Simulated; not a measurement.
**C2H8OSi2: density, localisation and related maps**

Input

```
crystal:
  periodic: [false, false, false]
  atoms:
    - { symbol: Si, position_ang: [-1.6351, 0.4598, -1.0716] }
    - { symbol: C, position_ang: [-0.4696, -0.0184, 0.3671] }
    - { symbol: C, position_ang: [-0.93644, 0.57976, 1.70618] }
    - { symbol: Si, position_ang: [-0.44328, -1.13495, 2.45042] }
    - { symbol: O, position_ang: [-0.5486, -1.42038, 0.75971] }
    - { symbol: H, position_ang: [-2.7235, 1.462, -0.5926] }
    - { symbol: H, position_ang: [-0.8997, 1.1384, -2.1929] }
    - { symbol: H, position_ang: [-2.3238, -0.6898, -1.6211] }
    - { symbol: H, position_ang: [0.58669, 0.22577, 0.08378] }
    - { symbol: H, position_ang: [-1.97905, 0.76093, 1.85391] }
    - { symbol: H, position_ang: [-0.32827, 1.41399, 2.08842] }
    - { symbol: H, position_ang: [0.99788, -1.21135, 2.86121] }
    - { symbol: H, position_ang: [-1.45671, -1.83086, 3.11269] }
basis:
  gaussian: { orbitals: "6-31G" }
hamiltonian:
  xc: pbe0
relax:
  f_tol: 0.015
  max_steps: 40
output:
  orbitals: {}
```

Run with:

```sh
dft run input.yaml --threads 1 --pin off --max-ram 2048MiB --backend cpu --events-out ev --progress --plain --runs-dir out
```

The fields are those of the run's last geometry, not of the input's.

Computed with RKS PBE0/6-31G.

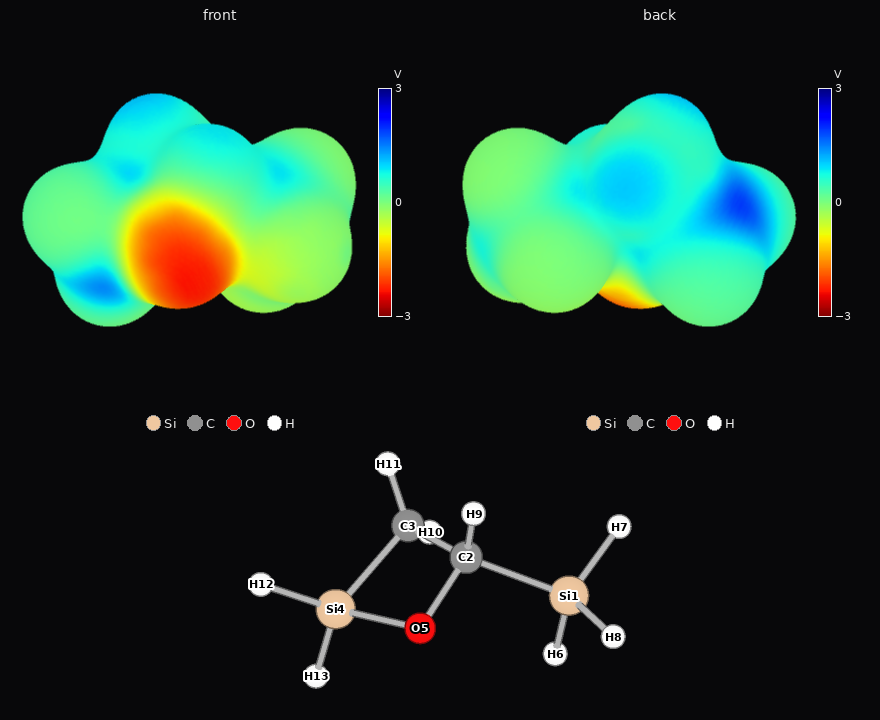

Figure 1. The molecular electrostatic potential painted on the density surface at 0.002 e/bohr³, seen from the front and from behind; red is negative and blue positive. The bare structure is drawn below in the same view.

Q: Where is the surface potential most negative and most positive?

A: The most negative region (about −2.3 V) lies over O5, the most positive (about +1.8 V) over Si4. O5 is a likely acceptor of a hydrogen bond.

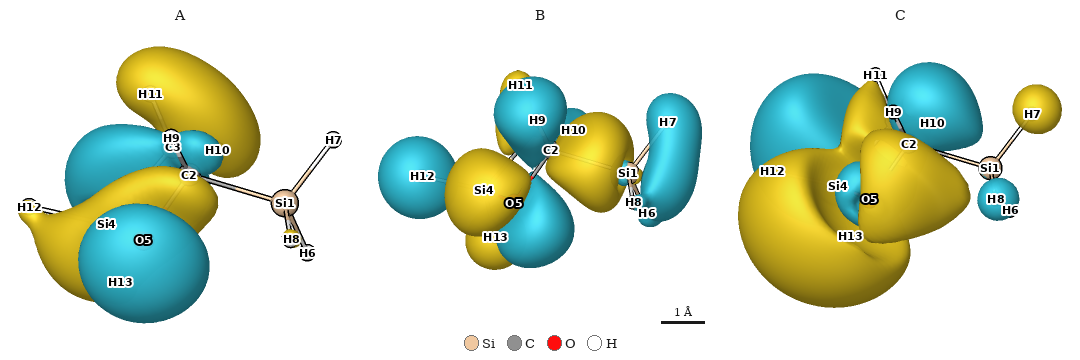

Figure 2. Three frontier orbitals at ±0.06 Å⁻³ᐟ² (yellow and cyan are the two phases), in no order.

Q: Which picture is the HOMO−1, the HOMO and the LUMO?

A: A is the HOMO−1 (−8.24 eV). By Hirshfeld shares it lies mainly on O5 (about 50 %), C3 (about 20 %) and Si4 (about 15 %). B is the HOMO (−7.04 eV). By Hirshfeld shares it lies mainly on O5 (about 55 %), C2 (about 15 %) and Si1 (about 10 %). C is the LUMO (−0.43 eV). It lies mainly on Si4 (about 55 %), O5 (about 10 %), C3 (about 10 %) and C2 (about 5 %).

Q: What is the HOMO–LUMO gap?

A: 6.61 eV between the orbital energies.

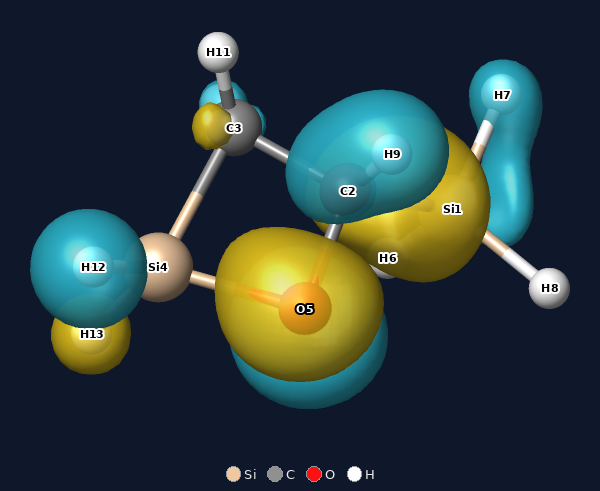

Figure 3. The HOMO at ±0.1 Å⁻³ᐟ² (yellow and cyan are the two phases), seen at a tilt.

Q: What is the character of this orbital?

A: Its weight (Hirshfeld) is mainly on O5 (about 55 %), C2 (about 15 %) and Si1 (about 10 %). Its energy is −7.04 eV.

Time and hardware: a run of the PBE0/6-31G relaxation behind this (13 atoms in its input) needed 88 s of wall time on one thread of Intel Xeon Platinum 8223CL (Skylake/Cascade Lake), with a peak memory of 0.18 GiB. The host was shared, and the program was a development build.
